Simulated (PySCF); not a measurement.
**Frequency calculation of BClO**

- system: BClO
- method: RKS PBE0-D4/def2-TZVP, density fitting (PySCF 2.14.0)

The geometry comes from this level: PBE0-D4/def2-TZVP.

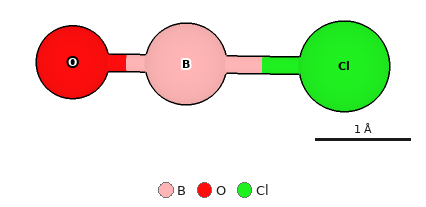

**Figure 1.** The input geometry (ball-and-stick view, seen on its broad side). Bond lengths as drawn: B–Cl 1.68 Å and B–O 1.20 Å.

**Input file**
```python
import json, numpy as np
from pyscf import gto, scf, dft, mp, cc
EV, BOHR = 27.211386245988, 0.529177210903
mol = gto.M(atom="""
B -0.551735 0.185945 -1.101879
O -0.836067 -0.977206 -1.224545
Cl -0.154653 1.809693 -0.930264
""", basis="def2-tzvp", charge=0, spin=0, max_memory=8670, verbose=0)
def mean_field(mol, dm=None):
    mf = dft.RKS(mol, xc="pbe0").density_fit()
    mf.conv_tol = 1e-9; mf.grids.level = 4
    mf.kernel(dm0=dm)
    if not mf.converged: mf = mf.newton().run(mf.mo_coeff, mf.mo_occ)
    assert mf.converged
    return mf
def d4(mol):
    from pyscf.dispersion.dftd4 import DFTD4Dispersion
    real = gto.M(atom=[(mol.atom_pure_symbol(i), mol.atom_coord(i)) for i in range(3)], unit='B', charge=mol.charge, spin=None, basis='def2-svp', verbose=0)
    r = DFTD4Dispersion(real, xc="pbe0", atm=True).get_dispersion(grad=True); return r["energy"], r["gradient"]
def energy_and_gradient(mol, dm=None):
    mf = mean_field(mol, dm); e, g = d4(mol)
    return mf, (mf.e_tot + e) * EV, (mf.nuc_grad_method().kernel()[:3] + g) * EV / BOHR
out = {}
from pyscf.hessian import thermo
mf = mean_field(mol); n = mol.natm; h = mf.Hessian().kernel(); x0 = mol.atom_coords()
for i in range(n):
    for a in range(3):
        g = []
        for s in (1, -1):
            x = x0.copy(); x[i, a] += s * 0.005; g.append(d4(mol.set_geom_(x, unit='B', inplace=False))[1])
        h[i, :, a, :] += (g[0] - g[1]) / 0.01
for i in range(n): h[i, i] -= h[i].sum(0)  # translational sum rule: the analytic Hessian lacks the grid's response
w = thermo.harmonic_analysis(mol, h, imaginary_freq=False)['freq_wavenumber']; r = w[w > 0] * 1.239842e-4; T = [298.15, 498.15, 698.15, 898.15]
print("Vibrations: " + " ".join(f"{a:.2f}" for a in w) + f" cm⁻¹, zero-point energy {r.sum() / 2:.6f} eV")
A = [r.sum() / 2 + 8.617333e-5 * t * np.log(1 - np.exp(-r / 8.617333e-5 / t)).sum() for t in T]
out.update(energy=(mf.e_tot + d4(mol)[0]) * EV, converged=True, hessian=(h.transpose(0, 2, 1, 3).reshape(3 * n, -1) * EV / BOHR**2).round(5).tolist(), temperatures=T, free_energy=A)
out['s2'] = mf.spin_square()[0]; out['nelec'] = mol.nelec
print(f"Total energy {out['energy']:.6f} eV, <S^2> {out['s2']:.4f}")
json.dump(out, open("out.json", "w"), default=float)
```

Command:
```bash
OMP_NUM_THREADS=4 python run.py
```

**What the program printed**
```
Vibrations: 419.39 419.40 699.12 2040.12 cm⁻¹, zero-point energy 0.221810 eV
Total energy -15242.212587 eV, <S^2> 0.0000
```

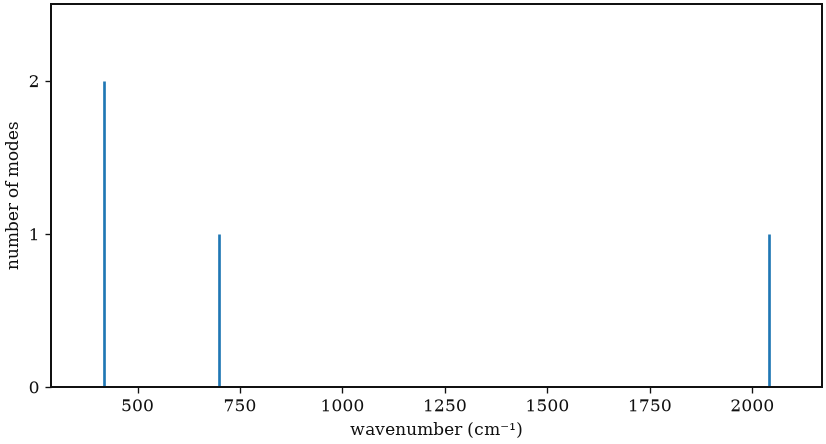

**Figure 2.** Harmonic vibrational wavenumbers from the force constants; neighbouring modes closer than 7 cm⁻¹ are counted in one stick. 4 modes from 419 to 2040 cm⁻¹, none imaginary.

**Results in brief**

| quantity | value |
| --- | --- |
| outcome | converged |
| total energy | −15242.2126 eV |
| hardware | 4 threads of Arm Neoverse V2, 23 GiB of memory available, shared host |
| wall time | 18 s (CPU time 62 s) |
| peak memory | 1.3 GiB |
